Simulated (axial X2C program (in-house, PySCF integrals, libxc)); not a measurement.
# Run report: InB⁺, relativistic diatomic calculation

System: InB⁺, single determinant with M_S = 1/2 and |Λ| = 1 (not the lowest found).
Method: PBE0, spin-free X2C-1e, In dyall-cv3z, B dyall-v3z (cores contracted) (axial X2C program (in-house, PySCF integrals, libxc)).

### The input
```
{"zs": [49, 5], "q": 1, "bas": ["dyall-cv3z", "dyall-v3z"], "levels": ["PBE0", "HF", "B97-3"], "cc": true, "r0": 2.27, "thr": -2.0, "nmax": 90, "npts": 10, "nst": 2, "ntry": 6}
```

The line is the task of a batch: nuclear charges, charge, bases, the levels to run, a first guess of the distance and further settings. This report covers PBE0 without spin-orbit coupling. The log is that of the reference distance 3.002 Å.

Hardware: 1 thread of AMD EPYC (Zen 3), 24 GiB of memory available, shared host.

The run was one of a batch that the task file lists, launched with:
```bash
python <driver script> task.json out
```

### Output
```
spin-free X2C-1e  PBE0
basis functions 171  fitting functions 915  grid points 5086
iter        total energy     max residual
   1      -5905.087176028     8.96e-02
   2      -5905.087859767     4.01e-04
   3      -5905.087860619     6.82e-05
   4      -5905.087860641     4.40e-05
   5      -5905.087860671     8.51e-06
   6      -5905.087860672     5.45e-06
converged
one-electron -8199.29839408  Coulomb 2415.63528593  exact exchange -40.54157676  xc functional -124.07052309  nuclear repulsion 43.18734733
```

### The points of the curve

```tsv
R (Å)	E (hartree)	dipole (D; origin at the first atom, positive when the second is positive)	highest filled (eV)	lowest empty (eV)
2.822	−5905.089386	2.40	−10.62	−8.78
2.912	−5905.088663	2.37	−10.47	−8.68
3.002	−5905.087861	2.33	−10.33	−8.57
3.107	−5905.086893	2.27	−10.17	−8.45
3.212	−5905.085943	2.21	−10.02	−8.34
```

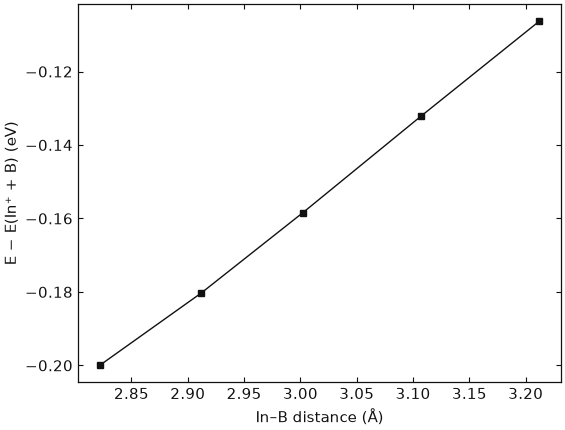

Energy at 5 bond lengths, for one set of occupations held fixed; the line joins the points. The lowest point is at 2.82 Å, the end of the range, so no minimum is bracketed. The lowest point lies 0.20 eV below In⁺ + B.

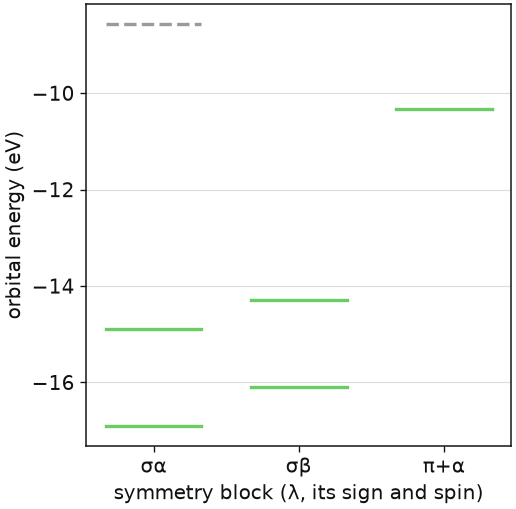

Orbital energies near the frontier at 3.00 Å, filled (solid) and empty (dashed); a label such as π−α means λ = −1 and α spin. The highest filled orbital (π+α; 89 % B p, 8 % In p) lies at −10.33 eV, the lowest empty one (σα; 55 % B p, 38 % In p) at −8.57 eV.

### Summary

- outcome: converged
- largest ⟨S²⟩ along the curve: 0.76
- wall time: 2.1 s
- peak memory: 0.97 GiB

### Remarks

To bear in mind: 5 of the 10 points asked for were kept.
